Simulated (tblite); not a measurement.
# Geometry relaxation, with input and output: C6H5ClN2SSi

The run: geometry relaxation of C6H5ClN2SSi, SMILES [SiH3]c1ccc(Cl)c2nsnc12. Method and program: GFN2-xTB geometry optimisation, gas phase (tblite 0.8.0).

It belongs to a series of runs on one base structure; here: H replaced by SiH3.

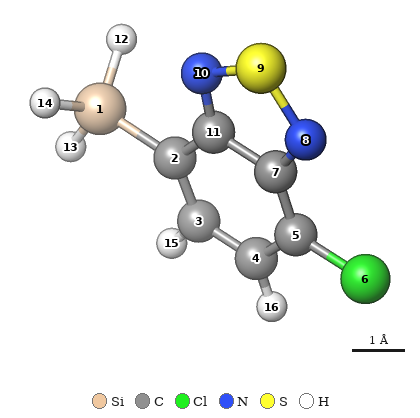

**Figure 1.** The structure as given in the input (ball-and-stick view, seen at a tilt; atoms are numbered from 1 in the order of the input).

**Input file**
```
{"job": {"kind": "relax", "xc": "GFN2-xTB", "basis": "xTB"}, "charge": 0, "multiplicity": 1}
Si     2.584300     0.114000    -0.355500
C      0.769600    -0.150500    -0.161900
C      0.136700    -1.406900    -0.343900
C     -1.263600    -1.592500    -0.196400
C     -2.123000    -0.561900     0.188300
Cl    -3.805700    -0.773800     0.376400
C     -1.568600     0.729400     0.395000
N     -2.204900     1.857900     0.760000
S     -1.064300     3.042500     0.866000
N      0.295000     2.200700     0.470900
C     -0.073700     0.930000     0.223800
H      3.199000     0.546700     0.921600
H      3.208500    -1.166200    -0.737500
H      2.859700     1.096800    -1.436600
H      0.720800    -2.264000    -0.635500
H     -1.677400    -2.593100    -0.346200
```

The first line tells a small driver script what to run in tblite; the rest is the geometry in Å.

Launched with:
```bash
OMP_NUM_THREADS=1 python <driver script> task.json out
```

**The program's output**
```
step      E/eV     max force
  0    -836.92290    2.269
  1    -837.13347    0.930
  2    -837.19720    0.416
  3    -837.20855    0.249
  4    -837.21612    0.195
  5    -837.21860    0.136
  6    -837.21998    0.081
  7    -837.22092    0.074
  8    -837.22167    0.091
  9    -837.22265    0.109
 10    -837.22367    0.098
 11    -837.22437    0.086
 12    -837.22476    0.060
 13    -837.22504    0.043
 14    -837.22530    0.050
 15    -837.22549    0.031
 16    -837.22560    0.026
 17    -837.22568    0.024
 18    -837.22577    0.030
 19    -837.22586    0.028
 20    -837.22594    0.023
 21    -837.22602    0.025
 22    -837.22613    0.032
 23    -837.22625    0.032
 24    -837.22637    0.026
 25    -837.22647    0.025
 26    -837.22656    0.029
 27    -837.22666    0.032
 28    -837.22675    0.026
 29    -837.22683    0.018
 30    -837.22687    0.016
 31    -837.22689    0.013
 32    -837.22691    0.006
```

**Trajectory as extended XYZ (Å, eV, eV/Å), 7 of the 33 frames kept, from step=0 to step=32**
```
16
Properties=species:S:1:pos:R:3:forces:R:3 step=0 energy=-836.92290
Si    2.5843    0.1140   -0.3555    1.3360   0.3120  -0.1850
C     0.7696   -0.1505   -0.1619   -2.0030  -1.0520   0.1740
C     0.1367   -1.4069   -0.3439   -0.3230   1.6480   0.2590
C    -1.2636   -1.5925   -0.1964   -0.0440   0.3490   0.3110
C    -2.1230   -0.5619    0.1883    1.2360   0.0840  -0.3130
Cl   -3.8057   -0.7738    0.3764   -0.1430  -0.1460   0.0060
C    -1.5686    0.7294    0.3950    1.1460   0.4420   0.0300
N    -2.2049    1.8579    0.7600    1.9050  -0.2110  -0.3690
S    -1.0643    3.0425    0.8660    0.0630  -0.8070  -0.1690
N     0.2950    2.2007    0.4709   -1.7170  -0.7800   0.0350
C    -0.0737    0.9300    0.2238   -1.1960  -0.1710   0.0920
H     3.1990    0.5467    0.9216   -0.2130  -0.0340  -0.2650
H     3.2085   -1.1662   -0.7375   -0.1370   0.0710   0.0270
H     2.8597    1.0968   -1.4366   -0.1410  -0.2160   0.3230
H     0.7208   -2.2640   -0.6355    0.0870   0.0740   0.0210
H    -1.6774   -2.5931   -0.3462    0.1430   0.4380   0.0230
16
Properties=species:S:1:pos:R:3:forces:R:3 step=5 energy=-837.21860
Si    2.5989    0.1176   -0.3581    0.0450  -0.0150  -0.0060
C     0.7396   -0.1605   -0.1529   -0.0380   0.0040   0.0100
C     0.1212   -1.3742   -0.3421    0.0130   0.0210   0.0220
C    -1.2624   -1.5784   -0.1809    0.0030   0.0550   0.0040
C    -2.0948   -0.5501    0.1786    0.0450  -0.0520  -0.0140
Cl   -3.7859   -0.7776    0.3741   -0.0500  -0.0280   0.0050
C    -1.5313    0.7207    0.3913    0.0010   0.0610   0.0030
N    -2.1471    1.8473    0.7472   -0.0510  -0.0290   0.0020
S    -1.0571    3.0179    0.8610    0.0500  -0.1020  -0.0320
N     0.2448    2.1640    0.4667    0.1310  -0.0200  -0.0300
C    -0.1113    0.9019    0.2219    0.0280   0.0380   0.0140
H     3.1859    0.5498    0.9112   -0.0740   0.0360  -0.0150
H     3.1992   -1.1669   -0.7375   -0.0730  -0.0130   0.0000
H     2.8502    1.0917   -1.4216   -0.0650   0.0120   0.0480
H     0.7137   -2.2308   -0.6262    0.0510   0.0150  -0.0090
H    -1.6712   -2.5634   -0.3442   -0.0160   0.0170  -0.0010
16
Properties=species:S:1:pos:R:3:forces:R:3 step=11 energy=-837.22437
Si    2.5979    0.1144   -0.3573   -0.0350   0.0090   0.0090
C     0.7417   -0.1624   -0.1507    0.0020  -0.0430  -0.0060
C     0.1262   -1.3757   -0.3393   -0.0100  -0.0050  -0.0220
C    -1.2585   -1.5760   -0.1822   -0.0090  -0.0170   0.0090
C    -2.0925   -0.5502    0.1789    0.0100  -0.0160  -0.0110
Cl   -3.7887   -0.7869    0.3740    0.0850   0.0130  -0.0080
C    -1.5267    0.7206    0.3897   -0.0090   0.0200   0.0180
N    -2.1377    1.8485    0.7458   -0.0080   0.0200   0.0020
S    -1.0397    3.0121    0.8562    0.0090   0.0440   0.0040
N     0.2615    2.1577    0.4617   -0.0020  -0.0150   0.0000
C    -0.1054    0.8992    0.2213    0.0090  -0.0090  -0.0040
H     3.1601    0.5661    0.9130   -0.0030   0.0090   0.0230
H     3.1736   -1.1790   -0.7396   -0.0100   0.0070   0.0040
H     2.8255    1.1019   -1.4091   -0.0120   0.0210  -0.0170
H     0.7298   -2.2237   -0.6280   -0.0310  -0.0190   0.0090
H    -1.6745   -2.5575   -0.3458    0.0110  -0.0200  -0.0110
16
Properties=species:S:1:pos:R:3:forces:R:3 step=16 energy=-837.22560
Si    2.5939    0.1172   -0.3556   -0.0080   0.0120   0.0030
C     0.7401   -0.1670   -0.1506    0.0080   0.0030  -0.0040
C     0.1257   -1.3797   -0.3421    0.0080  -0.0040   0.0070
C    -1.2579   -1.5792   -0.1826    0.0040   0.0060  -0.0080
C    -2.0870   -0.5496    0.1782   -0.0100  -0.0030   0.0050
Cl   -3.7789   -0.7872    0.3732   -0.0240   0.0050   0.0050
C    -1.5250    0.7232    0.3915    0.0100  -0.0140  -0.0070
N    -2.1344    1.8533    0.7457    0.0190  -0.0080  -0.0040
S    -1.0324    3.0148    0.8543    0.0060  -0.0030  -0.0040
N     0.2662    2.1551    0.4608    0.0030  -0.0030   0.0000
C    -0.1041    0.8973    0.2216    0.0060  -0.0050   0.0010
H     3.1517    0.5718    0.9171   -0.0050  -0.0020  -0.0030
H     3.1647   -1.1787   -0.7388    0.0060   0.0240   0.0070
H     2.8156    1.1077   -1.4079   -0.0070  -0.0010   0.0030
H     0.7279   -2.2293   -0.6277   -0.0110  -0.0170  -0.0040
H    -1.6737   -2.5609   -0.3485   -0.0040   0.0090   0.0020
16
Properties=species:S:1:pos:R:3:forces:R:3 step=21 energy=-837.22602
Si    2.5912    0.1224   -0.3542    0.0210   0.0000  -0.0030
C     0.7410   -0.1704   -0.1514   -0.0070  -0.0050   0.0060
C     0.1261   -1.3829   -0.3420   -0.0150  -0.0050  -0.0040
C    -1.2582   -1.5790   -0.1837   -0.0120  -0.0060   0.0080
C    -2.0874   -0.5502    0.1788    0.0040   0.0120  -0.0020
Cl   -3.7803   -0.7847    0.3744   -0.0020   0.0050   0.0020
C    -1.5223    0.7215    0.3912   -0.0050   0.0080   0.0030
N    -2.1293    1.8529    0.7445   -0.0110   0.0040   0.0020
S    -1.0270    3.0140    0.8521    0.0080  -0.0180  -0.0040
N     0.2705    2.1520    0.4597    0.0080  -0.0090  -0.0050
C    -0.1016    0.8944    0.2215   -0.0060  -0.0060  -0.0030
H     3.1473    0.5742    0.9192    0.0000   0.0120   0.0090
H     3.1649   -1.1705   -0.7363    0.0240  -0.0060  -0.0050
H     2.8092    1.1114   -1.4074   -0.0030   0.0140  -0.0030
H     0.7229   -2.2363   -0.6283    0.0060   0.0090   0.0000
H    -1.6746   -2.5600   -0.3495   -0.0110  -0.0080  -0.0030
16
Properties=species:S:1:pos:R:3:forces:R:3 step=27 energy=-837.22666
Si    2.5923    0.1288   -0.3527   -0.0240  -0.0170   0.0030
C     0.7416   -0.1791   -0.1513    0.0040  -0.0200  -0.0070
C     0.1221   -1.3895   -0.3425    0.0020  -0.0050  -0.0010
C    -1.2634   -1.5817   -0.1832   -0.0010   0.0030  -0.0020
C    -2.0892   -0.5498    0.1795   -0.0100  -0.0140  -0.0020
Cl   -3.7837   -0.7773    0.3774    0.0130  -0.0010  -0.0030
C    -1.5207    0.7200    0.3909    0.0030  -0.0030   0.0050
N    -2.1228    1.8545    0.7433    0.0070  -0.0010  -0.0030
S    -1.0141    3.0094    0.8477   -0.0070   0.0300   0.0080
N     0.2792    2.1421    0.4556   -0.0070   0.0040   0.0060
C    -0.0997    0.8863    0.2206    0.0110   0.0050  -0.0070
H     3.1394    0.5848    0.9245   -0.0050   0.0050  -0.0140
H     3.1810   -1.1582   -0.7352    0.0140   0.0090  -0.0030
H     2.7968    1.1236   -1.4050   -0.0010  -0.0060   0.0150
H     0.7174   -2.2437   -0.6296    0.0010  -0.0020   0.0000
H    -1.6837   -2.5614   -0.3513    0.0010   0.0100   0.0060
16
Properties=species:S:1:pos:R:3:forces:R:3 step=32 energy=-837.22691
Si    2.5899    0.1282   -0.3519    0.0050   0.0000  -0.0010
C     0.7408   -0.1839   -0.1520    0.0000   0.0050   0.0000
C     0.1202   -1.3934   -0.3431    0.0000   0.0020  -0.0010
C    -1.2656   -1.5828   -0.1836    0.0010   0.0010   0.0010
C    -2.0897   -0.5497    0.1796    0.0030   0.0050   0.0000
Cl   -3.7837   -0.7745    0.3780   -0.0020  -0.0030  -0.0010
C    -1.5192    0.7196    0.3912    0.0010   0.0020  -0.0030
N    -2.1196    1.8553    0.7428   -0.0010  -0.0010   0.0010
S    -1.0098    3.0098    0.8467   -0.0010  -0.0060   0.0000
N     0.2821    2.1395    0.4548    0.0010   0.0020   0.0000
C    -0.0983    0.8840    0.2197    0.0000   0.0010   0.0020
H     3.1349    0.5903    0.9233   -0.0040   0.0000   0.0020
H     3.1924   -1.1514   -0.7357    0.0030  -0.0030  -0.0020
H     2.7913    1.1271   -1.4000   -0.0030  -0.0010  -0.0010
H     0.7150   -2.2480   -0.6303   -0.0040  -0.0030   0.0000
H    -1.6883   -2.5612   -0.3508    0.0000   0.0000   0.0020
```

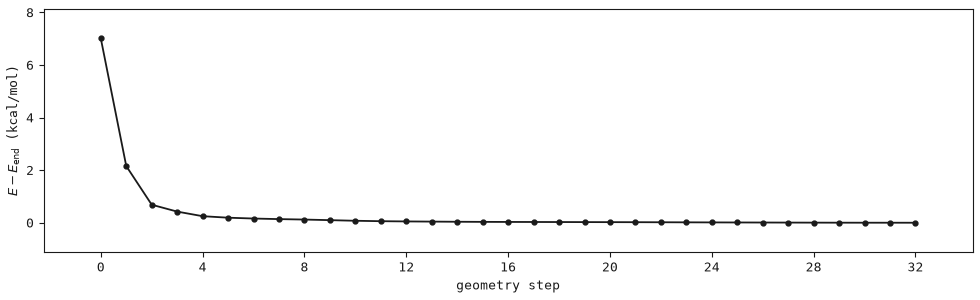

**Figure 2.** Progress of the relaxation, step by step (steps are counted from 0).

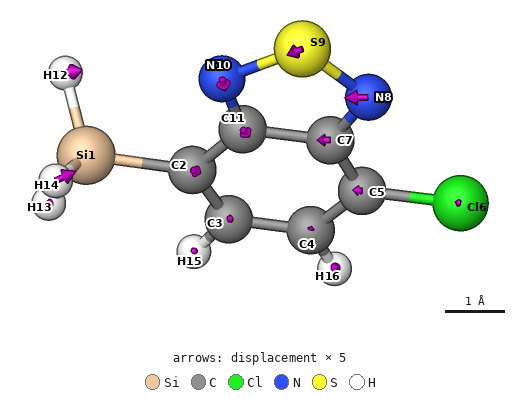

**Figure 3.** The starting structure with the displacements as pink arrows, magnified 5 times (ball-and-stick view, seen at a tilt). The two geometries are laid on each other by the best rigid fit. Over 32 geometry steps the energy falls by 7.01 kcal/mol. Largest force component: 2 eV/Å at the start, 0.006 eV/Å at the end. The atom that moves furthest after the best rigid fit is N8 (0.087 Å). Largest moves by element: N 0.087 Å, H 0.083 Å, S 0.066 Å, C 0.052 Å, Cl 0.022 Å, Si 0.016 Å. Among the contacts that change: C7–C11 1.518 → 1.441 Å, C2–C3 1.419 → 1.373 Å, N8–S9 1.648 → 1.605 Å, Si1–C2 1.844 → 1.886 Å. Among the angles that change: H12–Si1–H13 107.5° → 110.6°, N8–S9–N10 100.9° → 98.7°, C2–Si1–H12 111.1° → 109.0°. (Atoms are counted from 1 in the order of the input.)

**Summary**

| quantity | value |
| --- | --- |
| outcome | converged |
| total energy | −837.2269 eV |
| hardware | 1 CPU thread, shared host |
| peak memory | 0.18 GiB |

Run time: the GFN2-xTB geometry optimisation behind this (16 atoms in its input) needed 0.35 s on one thread of Arm Neoverse V1. The machine was shared, so the time is rough.
